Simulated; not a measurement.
# Photoemission of Si(111) with OH, part 4 of 4

Aim: core-level components, unfolded bands and work function of Si(111) with OH.

unnamed code; DFT, PBE, plane-wave PAW, scalar-relativistic; PAW set soft_1 (the session's first sound run).

So far, gap on the k-mesh (eV): step 2 (relaxing the atoms) 0.930; step 3 (bands by layer) 0.930.

### 4. Other settings

This step: DFT, PBE, plane-wave PAW, default files, scalar-relativistic; changed: hamiltonian.pseudopotentials = {"kind": "paw", "source": "jth"}, scf.occupations.method = "gaussian", scf.occupations.width = 0.05 (unnamed code).

Some settings are changed to see whether the read-outs move.

input.yaml

```yaml
crystal:
  lattice:
    - [7.6791796437, 0.0, 0.0]
    - [3.8395898218, 6.6503646517, 0.0]
    - [0.0, 0.0, 24.6337769138]
  atoms:
    - { symbol: H, position: [0.0538299551, 0.0501956295, 0.7186085187] }
    - { symbol: H, position: [0.5538299551, 0.0501956295, 0.7186085187] }
    - { symbol: H, position: [0.0538299551, 0.5501956295, 0.7186085187] }
    - { symbol: H, position: [0.5538299551, 0.5501956295, 0.7186085187] }
    - { symbol: O, position: [-0.0118013152, -0.0125516255, 0.6996814812] }
    - { symbol: O, position: [0.4881986848, -0.0125516255, 0.6996814812] }
    - { symbol: O, position: [-0.0118013152, 0.4874483745, 0.6996814812] }
    - { symbol: O, position: [0.4881986848, 0.4874483745, 0.6996814812] }
    - { symbol: Si, position: [-0.0021119165, -0.0036261517, 0.6313534155] }
    - { symbol: Si, position: [0.4978880835, -0.0036261517, 0.6313534155] }
    - { symbol: Si, position: [-0.0021119165, 0.4963738483, 0.6313534155] }
    - { symbol: Si, position: [0.4978880835, 0.4963738483, 0.6313534155] }
    - { symbol: Si, position: [0.8316492104, 0.330243596, 0.5994344343] }
    - { symbol: Si, position: [0.3316492104, 0.330243596, 0.5994344343] }
    - { symbol: Si, position: [0.8316492104, 0.830243596, 0.5994344343] }
    - { symbol: Si, position: [0.3316492104, 0.830243596, 0.5994344343] }
    - { symbol: Si, position: [0.8336799645, 0.3330989686, 0.5034236864] }
    - { symbol: Si, position: [0.3336799645, 0.3330989686, 0.5034236864] }
    - { symbol: Si, position: [0.8336799645, 0.8330989686, 0.5034236864] }
    - { symbol: Si, position: [0.3336799645, 0.8330989686, 0.5034236864] }
    - { symbol: Si, position: [0.1669937934, 0.1664838496, 0.4710523311] }
    - { symbol: Si, position: [0.6669937934, 0.1664838496, 0.4710523311] }
    - { symbol: Si, position: [0.1669937934, 0.6664838496, 0.4710523311] }
    - { symbol: Si, position: [0.6669937934, 0.6664838496, 0.4710523311] }
    - { symbol: Si, position: [0.166666667, 0.166666667, 0.375247085] }
    - { symbol: Si, position: [0.666666667, 0.166666667, 0.375247085] }
    - { symbol: Si, position: [0.166666667, 0.666666667, 0.375247085] }
    - { symbol: Si, position: [0.666666667, 0.666666667, 0.375247085] }
    - { symbol: Si, position: [0.0, 0.0, 0.343430893] }
    - { symbol: Si, position: [0.5, 0.0, 0.343430893] }
    - { symbol: Si, position: [0.0, 0.5, 0.343430893] }
    - { symbol: Si, position: [0.5, 0.5, 0.343430893] }
    - { symbol: H, position: [0.0, 0.0, 0.284162677] }
    - { symbol: H, position: [0.5, 0.0, 0.284162677] }
    - { symbol: H, position: [0.0, 0.5, 0.284162677] }
    - { symbol: H, position: [0.5, 0.5, 0.284162677] }
kpoints:
  mp_grid: { grid: [3, 3, 1] }
scf:
  occupations: { method: gaussian, width: 0.05 }
  n_extra_bands: 36
hamiltonian:
  xc: pbe
  pseudopotentials: { kind: paw, source: jth }
output:
  forces: true
  write_potential: true
  volumetric_format: []
  dos:
    projected:
      site_lists:
        adsorbate: [4, 0, 5, 1, 6, 2, 7, 3]
        layer_1: [8, 9, 10, 11]
        layer_2: [12, 13, 14, 15]
        layer_3: [16, 17, 18, 19]
        middle: [20, 21, 22, 23]
        other_layers: [24, 25, 26, 27, 28, 29, 30, 31, 32, 33, 34, 35]
    de: 0.05
    e_range: [-30, 12]
    method: { smearing: { sigma: 0.12, scheme: gaussian } }
efield:
  axis: 3
  dipole_correction: true
```

Command:

```
$ dft run input.yaml --threads 4 --pin off --max-ram 11264MiB --backend cpu --events-out ev --progress --plain --runs-dir out
```

Numbers of over 12 decimals in the logs are rounded to 6 here.

The program printed:

```text
Warning: <dir> the checks of this H dataset prove no rule for summing its radial tables, as where they were carried onto another mesh than they were made on, and Gregory's rule is taken, under which a leading mesh point left out moves its sums only by what lay on the interval it spanned. That does not make them correct, and they differ from Quantum ESPRESSO's on this file; a re-export a fraction of a mesh step off can move them. hamiltonian.pseudopotentials.radial_quadrature: simpson_from_first_knot sums it by `pw.x`'s rule; on a PAW file no value gives `pw.x`'s numbers. What more to know: hamiltonian.pseudopotentials.radial_quadrature, in the input reference
Warning: <dir> the checks of this O dataset prove no rule for summing its radial tables, as where they were carried onto another mesh than they were made on, and Gregory's rule is taken, under which a leading mesh point left out moves its sums only by what lay on the interval it spanned. That does not make them correct, and they differ from Quantum ESPRESSO's on this file; a re-export a fraction of a mesh step off can move them. hamiltonian.pseudopotentials.radial_quadrature: simpson_from_first_knot sums it by `pw.x`'s rule; on a PAW file no value gives `pw.x`'s numbers. What more to know: hamiltonian.pseudopotentials.radial_quadrature, in the input reference
Warning: <dir> the checks of this Si dataset prove no rule for summing its radial tables, as where they were carried onto another mesh than they were made on, and Gregory's rule is taken, under which a leading mesh point left out moves its sums only by what lay on the interval it spanned. That does not make them correct, and they differ from Quantum ESPRESSO's on this file; a re-export a fraction of a mesh step off can move them. hamiltonian.pseudopotentials.radial_quadrature: simpson_from_first_knot sums it by `pw.x`'s rule; on a PAW file no value gives `pw.x`'s numbers. What more to know: hamiltonian.pseudopotentials.radial_quadrature, in the input reference
[...]
Crystal: 36 atoms, lattice volume = 1258.031 Å³
Basis set: ecut = 1380 eV, 146471 PW (Γ), exchange–correlation on 240×240×750 points (8 copies of the dense FFT grid, shifted against one another)
Bands: 100, of which v1, the nominal top of the filled ones, is band 64 counted from 1 (63 counted from 0)
Symmetry: 4 space group operations
[...]
k-points: 5 of 9 (time reversal used)
[...]
SCF iter   1: F=—  HF=-17665.348863 eV  |F-HF|=—  |Δ(HF+E_count)|=         —  Δρ=5.44e-2  dr2=3.55e1  ethr=3.10e-3  p=-0.000 e·Å  D=-1.74e-9 V/Å  ΔV_dip=0.00 eV  dr2_dipole=6.10e-2  V_vac-E_F(+/−)=6.22/6.22 eV  ⟨swp⟩=9.2  Hψ=3999  notcnv=0  defer=53
[...]
SCF iter  11: F=-17655.539237 eV  HF=-17655.539237 eV  |F-HF|=4.18e-9  |Δ(HF+E_count)|=   4.25e-9  Δρ=1.37e-6  dr2=2.06e-8  ethr=7.81e-11  p=0.045 e·Å  D=6.47e-3 V/Å  ΔV_dip=-0.16 eV  dr2_dipole=2.47e-10  V_vac-E_F(+/−)=3.85/4.01 eV  ⟨swp⟩=36.8  Hψ=8562  notcnv=0
SCF 1 converged in 11 iterations: F = -17655.539237 eV  dr2 = 2.06e-8
[...]
SCF converged after 11 iterations
the last check of whether an eigenvalue changes by more than its tolerance under the output density was not made (no_room)
Free energy (F): -17655.539237 eV
[...]
Internal energy: -17655.539237 eV  (E = F + TS)
E sigma→0 (E₀):  -17655.539237 eV
Fermi energy:    0.532257 eV
Dipole field:    D = 0.006463 V/Å  (p = 0.044935 e·Å, saw-weighted, corrected)
Work function:   Φ+ = 3.8490 eV   Φ− = 4.0082 eV
[...]
--- Forces (eV/Å), atoms counted from 1 ---
  atom   1  H      0.01668115     0.01120614     0.03429154
  atom   2  H      0.01668115     0.01120614     0.03429154
  atom   3  H      0.01668115     0.01120614     0.03429154
  atom   4  H      0.01668115     0.01120614     0.03429154
  atom   5  O     -0.00020554    -0.00548032    -0.14594201
  atom   6  O     -0.00020554    -0.00548032    -0.14594201
  atom   7  O     -0.00020554    -0.00548032    -0.14594201
  atom   8  O     -0.00020554    -0.00548032    -0.14594201
  atom   9  Si    -0.01938562    -0.00261559     0.10013766
  atom  10  Si    -0.01938562    -0.00261559     0.10013766
  atom  11  Si    -0.01938562    -0.00261559     0.10013766
  atom  12  Si    -0.01938562    -0.00261559     0.10013766
  atom  13  Si     0.00240646    -0.00151520     0.00399875
  atom  14  Si     0.00240646    -0.00151520     0.00399875
  atom  15  Si     0.00240646    -0.00151520     0.00399875
  atom  16  Si     0.00240646    -0.00151520     0.00399875
  atom  17  Si    -0.00070809     0.00151718    -0.00132703
  atom  18  Si    -0.00070809     0.00151718    -0.00132703
  atom  19  Si    -0.00070809     0.00151718    -0.00132703
  atom  20  Si    -0.00070809     0.00151718    -0.00132703
  atom  21  Si     0.00005509    -0.00082380     0.00117054
  atom  22  Si     0.00005509    -0.00082380     0.00117054
  atom  23  Si     0.00005509    -0.00082380     0.00117054
  atom  24  Si     0.00005509    -0.00082380     0.00117054
  atom  25  Si     0.00089316    -0.00250303    -0.07722431
  atom  26  Si     0.00089316    -0.00250303    -0.07722431
  atom  27  Si     0.00089316    -0.00250303    -0.07722431
  atom  28  Si     0.00089316    -0.00250303    -0.07722431
  atom  29  Si    -0.00021145     0.00079149     0.82952449
  atom  30  Si    -0.00021145     0.00079149     0.82952449
  atom  31  Si    -0.00021145     0.00079149     0.82952449
  atom  32  Si    -0.00021145     0.00079149     0.82952449
  atom  33  H      0.00048389    -0.00057184    -0.74465575
  atom  34  H      0.00048389    -0.00057184    -0.74465575
  atom  35  H      0.00048389    -0.00057184    -0.74465575
  atom  36  H      0.00048389    -0.00057184    -0.74465575
  max |Σ_I F_I| component: 1.05e-4 eV/Å
--- Band table (eV; the first three rows and the last of 5) ---
  k-point 0: bands = [... 60 lower, -0.4887, -0.4280, -0.0408, 0.0596, 1.0063, 1.0074, 1.0196, 1.4786, ... 32 higher]
  k-point 1: bands = [... 60 lower, -1.3832, -1.0251, -0.9478, -0.4116, 1.1389, 1.7476, 1.8052, 1.9170, ... 32 higher]
  k-point 2: bands = [... 60 lower, -1.3868, -1.0206, -0.9446, -0.4078, 1.1409, 1.7496, 1.8071, 1.9135, ... 32 higher]
  k-point 4: bands = [... 60 lower, -1.6789, -1.3822, -1.2914, -1.2897, 2.0819, 2.2146, 2.2831, 2.2835, ... 32 higher]
```

Run time: 7 min. Hardware: 4 threads of Intel Xeon at 2.50GHz (Skylake/Cascade Lake), shared host; peak memory 8.5 GiB; 25 min of CPU time.

This step gave:

```yaml
free_energy: -17655.5392 eV
fermi_energy: 0.5323 eV
gap_on_the_k_mesh: 0.9467 eV
share_of_occupied_states_in_no_projected_shell: 0.0112 of the occupied states in the window
ionisation_potential_upper_face: 4.322 eV
upper_vacuum_level_less_the_lowest_empty_level_kohn_sham_affinity: 3.375 eV
ionisation_potential_lower_face: 4.481 eV
```

The DOS has structure finer than the step of the table below, so its rows give means over 2 eV, whole bins alone (the curve runs from -22.5 to 4.60 eV). Peaks (eV: height): total -20.6: 34.3, -4.1: 30.7, -1.8: 30.9, 4.2: 46.9; Si 3p -2.9: 20.2, -2.3: 18.9, -1.8: 26.1, 4.2: 22.9; Si 3s -10.8: 8.10, -9.7: 7.58, -9.4: 10.7, -8.8: 7.48; O 2p -9.4: 4.25, -8.1: 6.41, -4.1: 9.79, -2.9: 2.92; H 1s -20.6: 4.57, -6.4: 2.22, -4.1: 2.81, 4.2: 2.38.

Table of DOS by E, zero at the valence-band maximum; means over each step; values in states/eV/cell:

```
E (eV)  total  Si 3p  Si 3s    O 2p     H 1s     O 2s
   -20   4.00  0.270  0.153   0.101    0.534     2.91
   -18      0      0      0       0        0        0
   -16      0      0      0       0        0        0
   -14      0      0      0       0        0        0
   -12  0.882  0.131  0.716  0.0150   0.0155  0.00103
   -10   9.08   2.11   5.33    1.18    0.386  0.00774
    -8   7.20   2.13   2.98    1.40    0.554   0.0655
    -6   9.04   4.01   2.80    1.35    0.573    0.189
    -4   15.9   8.85   1.07    4.85    0.843    0.102
    -2   16.1   13.6  0.651    1.20    0.349   0.0307
     0   2.17   1.89  0.105  0.0758  0.00495  0.00280
     2   12.8   7.10   2.89   0.202    0.347    0.151
```

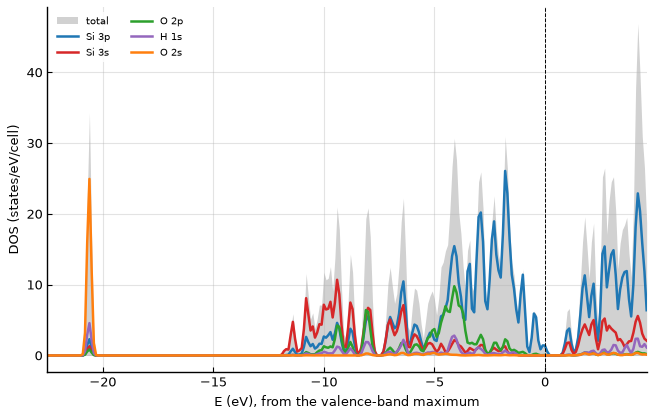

DOS against E.

Side by side:

```
                                                                quantity  this run  base run  difference
                                   ionisation potential, upper face (eV)    4.3216    4.2929      0.0287
upper vacuum level less the lowest empty level (Kohn–Sham affinity) (eV)    3.3748    3.3626      0.0122
                                                  gap on the k-mesh (eV)   0.94675   0.93039      0.0164
```

The ionisation potential, upper vacuum level less the lowest empty level (Kohn–Sham affinity) and gap on the k-mesh move by 0.03 eV at most against the base run, so this change doesn't matter for them.

### 5. Summary of results

```
ionisation potential          : 4.29 eV (upper face; lower face 4.48 eV)
electron affinity (Kohn–Sham) : 3.36 eV (slab's lowest empty level against the upper vacuum)
```

The valence top of Si(111) with OH lies 4.29 eV (upper face; lower face 4.48 eV) below the vacuum and the lowest empty level 3.36 eV below the vacuum of the upper face. No level with weight over 0.3 between −3.0 and 3.0 eV at the labelled points has over 60 % of its weight in the top region and under 6 % in the middle, the test used here for a surface state; levels near these limits can still be surface states of a thicker slab. The upper face's value lies 0.19 eV below that of the hydrogen-covered lower face; the difference is the dipole step of the groups. A full set of core levels wasn't obtained in this session. At 21.2 eV the valence spectrum has its highest listed peaks within 10.8 eV at 1.8 eV (O 2p), 2.9 eV (O 2p), 4.1 eV (O 2p), 8.0 eV (O 2p) and 9.3 eV (O 2p). At 1486.7 eV the valence spectrum has its highest listed peaks within 13 eV at 1.8 eV (Si 3p), 4.1 eV (mixed, Si 3s leading), 6.5 eV (Si 3s), 8.0 eV (Si 3s) and 9.5 eV (Si 3s). The shell named is the one with most of the intensity, cross sections included, not always the one with most states there. In the main run, from 1486.7 eV towards hard X-rays the Si 3s share grows by 22 points, as its cross section falls more slowly with photon energy than those of the shells it gains on. The spectra rest on a 3×3×1 mesh, so closely spaced maxima can be ripples of the mesh. The slab's own atoms span 7.1 Å, so bulk bands appear as a few quantum-well levels, and states of the two faces can mix. The affinity uses the Kohn–Sham gap, which is too small, so the true affinity is lower and the true ionisation potential usually higher.

[Logs are printed without paths, hosts, clocks, repeated set-up lines and the standing remarks that a program may print on its own settings, such as how far it seeks lower states.]

[Hosts, paths, dates, database ids (printed as entryN), source tags and the programs' standing remarks are cut or masked in the printed files.]

[Maps of the electrostatic potential energy from the unnamed code leave out the sawtooth potential of an applied field or a dipole correction, so their vacuum need not be flat; work functions include it.]
